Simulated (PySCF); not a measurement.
**C6H10O3: NMR shifts and electronic excitations in gas and solvents**

Aim: compute the NMR shifts and electronic excitations of C6H10O3 (`C=COC(=O)COCC`), and see what a dielectric continuum does where one was used.

Computed with PySCF 2.14.0, with density-fitted response routines of our own, on a single molecule, in the gas phase or a continuum. Atoms count from 0, in the outputs and in this text.

## Step 1: The starting structure

19 atoms, charge 0, multiplicity 1; geometry from: GFN2-xTB. The atoms were then displaced at random by about 0.01 Å, so the start is not that level's minimum.

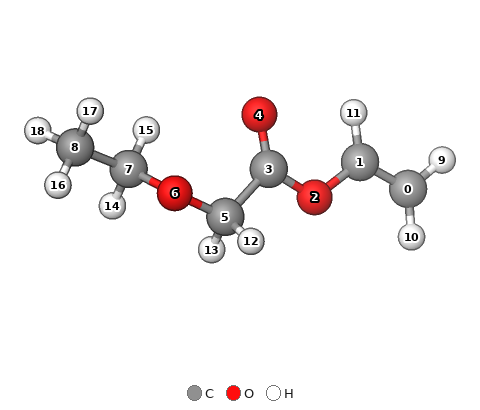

As it starts; carbon grey, oxygen red, hydrogen white, atoms numbered.

## Step 2: Optimising the geometry at PBE0-D3(BJ)/def2-SVP

Job settings and geometry (Å):

```
{"job": {"xc": "PBE0", "basis": "def2-SVP", "d3": "d3bj", "grid": 1, "shake": 0.01, "kind": "geom"}, "charge": 0, "multiplicity": 1}
C      4.301330     0.173070    -0.591910
C      3.054690     0.618510    -0.333990
O      2.016110    -0.271180    -0.103930
C      0.829600     0.216710     0.116250
O      0.504850     1.370500     0.080800
C     -0.151630    -0.944470     0.394110
O     -1.453550    -0.577280     0.664390
C     -2.175100    -0.105210    -0.467570
C     -3.610180     0.201020     0.009050
H      5.074600     0.893220    -0.763200
H      4.501550    -0.853950    -0.631270
H      2.776300     1.665400    -0.271560
H      0.186450    -1.459870     1.278820
H     -0.101450    -1.641770    -0.450320
H     -2.198720    -0.901300    -1.241310
H     -1.721360     0.804520    -0.866710
H     -4.058690    -0.682000     0.419100
H     -3.599370     0.982220     0.750080
H     -4.206160     0.518910    -0.853890
```

The run is started by

```sh
OMP_NUM_THREADS=1 python probes_run.py task.json out
```

This one command runs all jobs of the session in turn.

Log:

```text
step   0  E = -459.44534230  max force = 0.056652
step   1  E = -459.45292560  max force = 0.018120
step   2  E = -459.45263368  max force = 0.011415
step   3  E = -459.45349096  max force = 0.003038
step   4  E = -459.45356058  max force = 0.003395
step   5  E = -459.45357288  max force = 0.002807
step   6  E = -459.45362437  max force = 0.000513
step   7  E = -459.45363449  max force = 0.000473
step   8  E = -459.45364269  max force = 0.000344
optimisation converged
```

Run time: 2 min. Hardware: 1 thread of Intel Xeon Platinum 8488C, shared host; peak memory 0.72 GiB.

Relaxation path: (the energy doesn't fall at every step)

```
step  energy from step 0 (eV)  largest force component (eV/Å)
   0                   0.0000                          2.9132
   1                  -0.2064                          0.9318
   2                  -0.1984                          0.5870
   3                  -0.2217                          0.1562
   4                  -0.2236                          0.1746
   5                  -0.2240                          0.1443
   6                  -0.2254                          0.0264
   7                  -0.2256                          0.0243
   8                  -0.2259                          0.0177
```

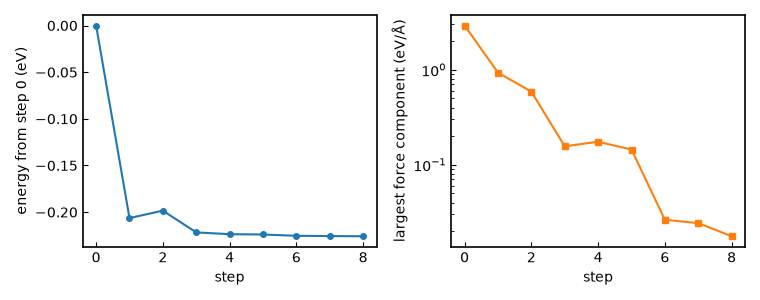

Energy and largest force along the relaxation.

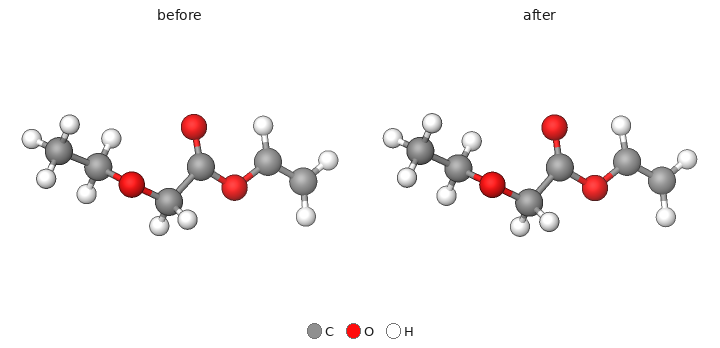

The geometry before (left) and after (right).

Close pairs (by a distance rule), those that changed most:

```
  bond  before (Å)  after (Å)  change (Å)
 O2–C3       1.302      1.353      +0.052
C0–H10       1.047      1.092      +0.045
 C7–C8       1.543      1.508      -0.035
 C3–C5       1.545      1.516      -0.030
C8–H16       1.072      1.100      +0.028
C5–H12       1.078      1.103      +0.024
C8–H17       1.077      1.100      +0.023
 C0–C1       1.349      1.329      -0.020
```

The final coordinates are the input of the step that follows.

```
                         at the end point                value
  point group (found at 0.08 Å tolerance)                   C1
rotational constants (GHz, main isotopes)  6.023, 0.654, 0.618
                        dipole moment (D)                 1.78
```

## Step 3: Shielding tensors: PBE0/pcSseg-1 in acetone

Job settings and geometry (Å):

```
{"job": {"kind": "nmr", "xc": "PBE0", "basis": "pcSseg-1", "solvent": "acetone", "pop": true}, "charge": 0, "multiplicity": 1}
C      4.262491     0.205210    -0.632539
C      3.031226     0.626888    -0.365682
O      2.026461    -0.270906    -0.117463
C      0.784741     0.202256     0.139599
O      0.494036     1.363001     0.156560
C     -0.152655    -0.959596     0.401034
O     -1.445161    -0.573449     0.679164
C     -2.184417    -0.136612    -0.439579
C     -3.575387     0.223414     0.016974
H      5.050245     0.933747    -0.825668
H      4.505788    -0.858972    -0.662164
H      2.719969     1.673243    -0.320363
H      0.243754    -1.508267     1.271432
H     -0.079717    -1.652290    -0.463689
H     -2.218226    -0.945103    -1.199265
H     -1.694520     0.736602    -0.906301
H     -4.066552    -0.641679     0.486501
H     -3.535008     1.038195     0.754479
H     -4.186915     0.554492    -0.835141
```

Method: GIAO PBE0/pcSseg-1 NMR shielding, non-relativistic, IEF-PCM acetone.

Log:

```text
coarse grid: 15976 points
cycle   1  E = -459.4708806612  dE =  1.377e+00  |g| = 9.946e-01  |ddm| = 3.789e+00
cycle   2  E = -459.1324995492  dE =  3.384e-01  |g| = 1.687e+00  |ddm| = 1.724e+00
cycle   3  E = -459.6442433807  dE = -5.117e-01  |g| = 2.351e-01  |ddm| = 1.194e+00
cycle   4  E = -459.6534535050  dE = -9.210e-03  |g| = 8.772e-02  |ddm| = 1.860e-01
cycle   5  E = -459.6546698773  dE = -1.216e-03  |g| = 1.949e-02  |ddm| = 5.201e-02
cycle   6  E = -459.6547469126  dE = -7.704e-05  |g| = 5.226e-03  |ddm| = 1.487e-02
cycle   7  E = -459.6547524547  dE = -5.542e-06  |g| = 1.820e-03  |ddm| = 4.273e-03
final grid: 154592 points
cycle   8  E = -459.7402707948  dE = -2.192e-05  |g| = 1.617e-02  |ddm| = 2.989e-02
cycle   9  E = -459.7402112903  dE =  5.950e-05  |g| = 2.449e-02  |ddm| = 2.284e-02
cycle  10  E = -459.7403177331  dE = -1.064e-04  |g| = 1.957e-03  |ddm| = 1.411e-02
cycle  11  E = -459.7403184666  dE = -7.335e-07  |g| = 3.887e-04  |ddm| = 1.271e-03
cycle  12  E = -459.7403184882  dE = -2.162e-08  |g| = 1.808e-04  |ddm| = 3.390e-04
cycle  13  E = -459.7403184945  dE = -6.262e-09  |g| = 3.523e-05  |ddm| = 1.314e-04
cycle  14  E = -459.7403184947  dE = -2.505e-10  |g| = 1.232e-05  |ddm| = 3.252e-05
converged SCF energy = -459.7403184947

GIAO shielding tensors (ppm)
atom      isotropic    diamagn.    paramagn.     s11        s22        s33       span
  0 C       82.215     254.625    -172.410    -21.907    102.882    165.670    187.577
  1 C       37.441     253.368    -215.927    -79.097     66.317    125.103    204.200
  2 O       83.799     403.159    -319.360    -84.653    113.188    222.863    307.516
  3 C        9.964     257.648    -247.684    -96.047     58.463     67.475    163.521
  4 O      -70.600     405.613    -476.212   -350.699   -198.616    337.515    688.214
  5 C      116.076     248.608    -132.532     89.439     95.158    163.631     74.192
  6 O      305.072     398.028     -92.957    282.463    307.536    325.216     42.753
  7 C      117.358     247.670    -130.312     80.778    104.697    166.600     85.823
  8 C      167.924     246.144     -78.220    152.957    165.991    184.824     31.867
  9 H       26.208      25.897       0.311     24.516     24.785     29.323      4.806
 10 H       25.991      29.961      -3.969     23.530     24.292     30.153      6.623
 11 H       23.453      30.247      -6.794     19.899     21.943     28.517      8.618
 12 H       26.707      29.745      -3.038     21.757     26.535     31.830     10.073
 13 H       27.224      31.680      -4.455     22.731     27.242     31.699      8.968
 14 H       28.098      30.992      -2.894     23.942     27.820     32.531      8.589
 15 H       27.376      33.419      -6.043     22.367     29.344     30.417      8.050
 16 H       29.917      27.419       2.498     25.988     27.983     35.779      9.790
 17 H       29.884      29.061       0.823     25.781     28.467     35.405      9.623
 18 H       30.094      26.309       3.785     26.237     27.109     36.935     10.699
```

Wall time 35 s (1 thread of Intel Xeon Platinum 8488C, shared host); peak memory 1.1 GiB.

Shifts follow as δ = σ(reference) − σ, with reference shieldings (ppm) from runs at the same level and on the same kind of geometry: 1H TMS 31.24, 13C TMS 185.4, 17O H2O 342.8. The references are single molecules in the same continuum, so shifts against H2O, NH3, PH3, H3PO4 or CFCl3 are not on the usual liquid scales and can be off by tens of ppm. Atoms listed in one row are averaged.

```
        atoms                                                  environment  σ (ppm)  δ (ppm)
           C3                                        ester carbonyl carbon     10.0    175.5
           C1                                 alkene carbon bearing oxygen     37.4    148.0
           C0                β carbon of an enol-ether or enamine type C=C     82.2    103.2
           C5                         sp3 CH2 bonded to O, α to a carbonyl    116.1     69.4
           C7                                          sp3 CH2 bonded to O    117.4     68.1
           C8                                                methyl carbon    167.9     17.5
          H11                  hydrogen on an alkene carbon bearing oxygen    23.45     7.79
          H10  hydrogen on a β carbon of an enol-ether or enamine type C=C    25.99     5.25
           H9  hydrogen on a β carbon of an enol-ether or enamine type C=C    26.21     5.03
     H12, H13          hydrogen on an sp3 CH2 bonded to O, α to a carbonyl    26.97     4.28
     H14, H15                           hydrogen on an sp3 CH2 bonded to O    27.74     3.50
H16, H17, H18                                  hydrogen on a methyl carbon    29.96     1.28
           O4                                        ester carbonyl oxygen    -70.6    413.4
           O2                                          ester alkoxy oxygen     83.8    259.0
           O6                                                 ether oxygen    305.1     37.7
```

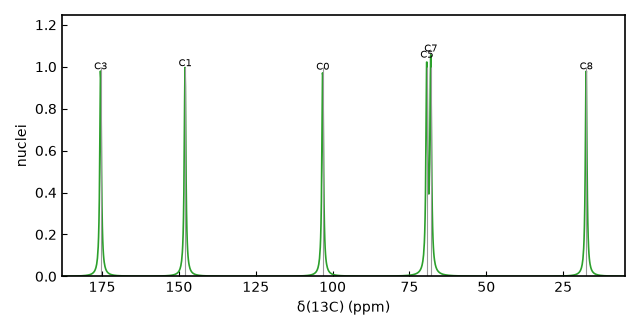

13C lines at the computed shifts, without couplings. Lines are broadened to a width of 0.63 ppm (Lorentzian).

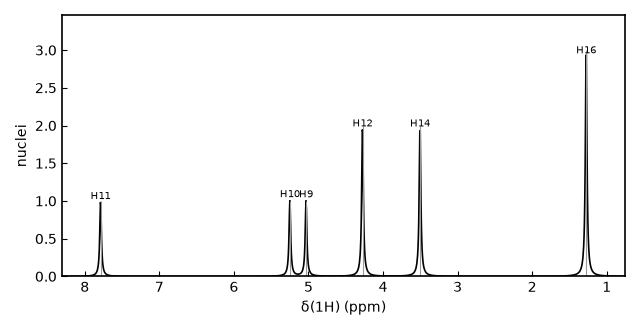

1H lines at the computed shifts, without couplings. Lines are broadened to a width of 0.03 ppm (Lorentzian).

Charges from the same density, by scheme (e):

```
atoms  Mulliken    IAO  Hirshfeld  ESP fit
   C0     -0.22  -0.36      -0.12    -0.63
   C1      0.03   0.04       0.02     0.19
   O2     -0.44  -0.31      -0.08    -0.38
   C3      0.44   0.52       0.22     0.73
   O4     -0.43  -0.47      -0.26    -0.53
   C5      0.07  -0.10       0.00    -0.15
   O6     -0.53  -0.40      -0.15    -0.41
   C7      0.00  -0.04       0.00     0.36
   C8     -0.31  -0.42      -0.12    -0.47
```

Hirshfeld charges:

C0 -0.12; C1 0.02; O2 -0.08; C3 0.22; O4 -0.26; C5 0.00; O6 -0.15; C7 0.00; C8 -0.12; H9 0.06; H10 0.05; H11 0.05; H12 0.07; H13 0.06; H14 0.04; H15 0.03; H16 0.04; H17 0.04; H18 0.05

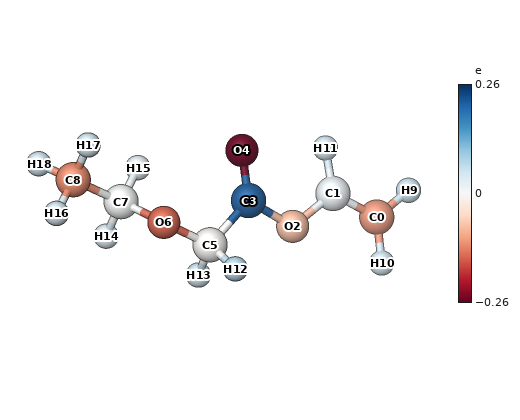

Hirshfeld charges, as colours on the atoms.

Mayer bond orders: C0–C1 1.95, C1–O2 0.92, O2–C3 1.03, C3–O4 1.93, C3–C5 0.95, C5–O6 0.98, O6–C7 0.89, C7–C8 1.08.

## Step 4: Nuclear shieldings: PBE0/pcSseg-1 in methanol

Same as in step 3 but for these lines:

```diff
@@ -1,2 +1,2 @@
-{"job": {"kind": "nmr", "xc": "PBE0", "basis": "pcSseg-1", "solvent": "acetone", "pop": true}, "charge": 0, "multiplicity": 1}
+{"job": {"kind": "nmr", "xc": "PBE0", "basis": "pcSseg-1", "solvent": "methanol", "pop": false}, "charge": 0, "multiplicity": 1}
 C      4.262491     0.205210    -0.632539
```

Level: GIAO PBE0/pcSseg-1 NMR shielding, non-relativistic, IEF-PCM methanol.

Log:

```text
coarse grid: 15976 points
cycle   1  E = -459.4715603899  dE =  1.376e+00  |g| = 9.939e-01  |ddm| = 3.789e+00
cycle   2  E = -459.1359613075  dE =  3.356e-01  |g| = 1.682e+00  |ddm| = 1.716e+00
cycle   3  E = -459.6447212458  dE = -5.088e-01  |g| = 2.333e-01  |ddm| = 1.187e+00
cycle   4  E = -459.6537844331  dE = -9.063e-03  |g| = 8.734e-02  |ddm| = 1.846e-01
cycle   5  E = -459.6549901332  dE = -1.206e-03  |g| = 1.940e-02  |ddm| = 5.178e-02
cycle   6  E = -459.6550664101  dE = -7.628e-05  |g| = 5.205e-03  |ddm| = 1.479e-02
cycle   7  E = -459.6550719122  dE = -5.502e-06  |g| = 1.806e-03  |ddm| = 4.245e-03
final grid: 154592 points
cycle   8  E = -459.7405889188  dE = -2.201e-05  |g| = 1.616e-02  |ddm| = 2.989e-02
cycle   9  E = -459.7405297983  dE =  5.912e-05  |g| = 2.444e-02  |ddm| = 2.277e-02
cycle  10  E = -459.7406357595  dE = -1.060e-04  |g| = 1.939e-03  |ddm| = 1.405e-02
cycle  11  E = -459.7406364807  dE = -7.212e-07  |g| = 3.854e-04  |ddm| = 1.260e-03
cycle  12  E = -459.7406365019  dE = -2.114e-08  |g| = 1.809e-04  |ddm| = 3.365e-04
cycle  13  E = -459.7406365081  dE = -6.254e-09  |g| = 3.489e-05  |ddm| = 1.311e-04
cycle  14  E = -459.7406365084  dE = -2.470e-10  |g| = 1.223e-05  |ddm| = 3.223e-05
converged SCF energy = -459.7406365084

GIAO shielding tensors (ppm)
atom      isotropic    diamagn.    paramagn.     s11        s22        s33       span
  0 C       82.191     254.629    -172.438    -21.947    102.800    165.719    187.666
  1 C       37.445     253.387    -215.942    -79.098     66.343    125.089    204.188
  2 O       83.755     403.157    -319.402    -84.748    113.099    222.916    307.664
  3 C        9.867     257.640    -247.772    -96.042     58.185     67.458    163.500
  4 O      -69.815     405.650    -475.465   -349.523   -197.549    337.627    687.150
  5 C      116.077     248.614    -132.538     89.464     95.169    163.597     74.133
  6 O      305.255     398.071     -92.816    282.534    307.778    325.454     42.920
  7 C      117.370     247.671    -130.301     80.795    104.697    166.617     85.822
  8 C      167.937     246.176     -78.239    152.968    165.996    184.846     31.877
  9 H       26.199      25.889       0.310     24.508     24.775     29.314      4.806
 10 H       25.985      29.951      -3.966     23.524     24.285     30.147      6.623
 11 H       23.452      30.245      -6.793     19.896     21.942     28.518      8.622
 12 H       26.701      29.738      -3.036     21.749     26.528     31.826     10.077
 13 H       27.209      31.665      -4.456     22.715     27.227     31.686      8.971
 14 H       28.085      30.981      -2.895     23.925     27.808     32.523      8.598
 15 H       27.378      33.424      -6.045     22.366     29.347     30.422      8.056
 16 H       29.918      27.422       2.496     25.990     27.983     35.781      9.791
 17 H       29.893      29.073       0.820     25.792     28.476     35.412      9.619
 18 H       30.084      26.303       3.781     26.226     27.097     36.930     10.704
```

Wall time 34 s (1 thread of Intel Xeon Platinum 8488C, shared host); peak memory 1.1 GiB.

This run: δ C3 175.6, C1 148.0, C0 103.3, C5 69.4, H11 7.79, H10 5.25 ppm.

(Continued in part 2 of 2.)
